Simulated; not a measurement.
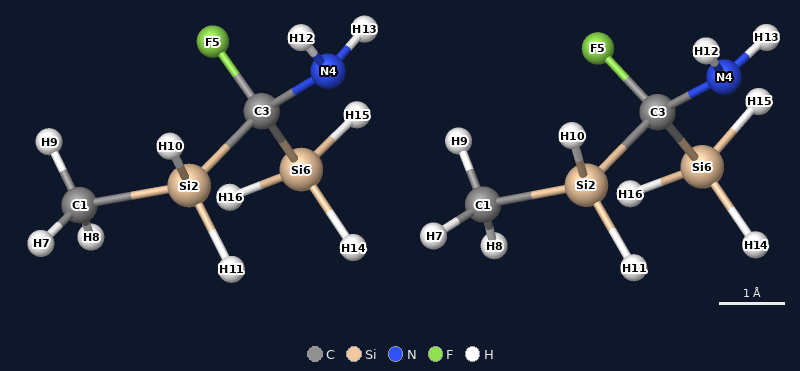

Two geometries of C$_{2}$H$_{10}$FNSi$_{2}$, drawn at one scale. One is the start of a relaxation, the other its converged end. The picture is a ball-and-stick view, seen from a free direction.

Method: RKS LDA/def2-SVP. Set-up: no spin polarisation; force threshold 0.015 eV/Å; at most 40 steps.

**Which one is relaxed?**

The right one is the relaxed one. The run was meant to prepare an end point of a later path (inversion) calculation, from a guessed geometry; whether the relaxed structure still is that end point isn't judged here. F5 moves most after the best rigid fit: 0.28 Å. By element the largest moves are F 0.28 Å, H 0.23 Å, N 0.17 Å, Si 0.12 Å, C 0.07 Å. Some distances before and after: C3–N4 1.497 → 1.387 Å, C3–F5 1.371 → 1.446 Å, C3–Si6 1.827 → 1.895 Å, N4–H12 0.967 → 1.029 Å. Bond angles that change, for instance: C3–N4–H13 104.7° → 116.1°, N4–C3–F5 102.7° → 113.6°, C1–Si2–H10 104.9° → 111.6°. Over 7 geometry steps the energy falls by 18.8 kcal/mol. Largest force component: 5.7 eV/Å at the start, 0.011 eV/Å at the end. The run took 11 s on 2 threads of Intel(R) Xeon(R) 6975P-C (Granite Rapids), on a shared host, peak memory 0.2 GiB.
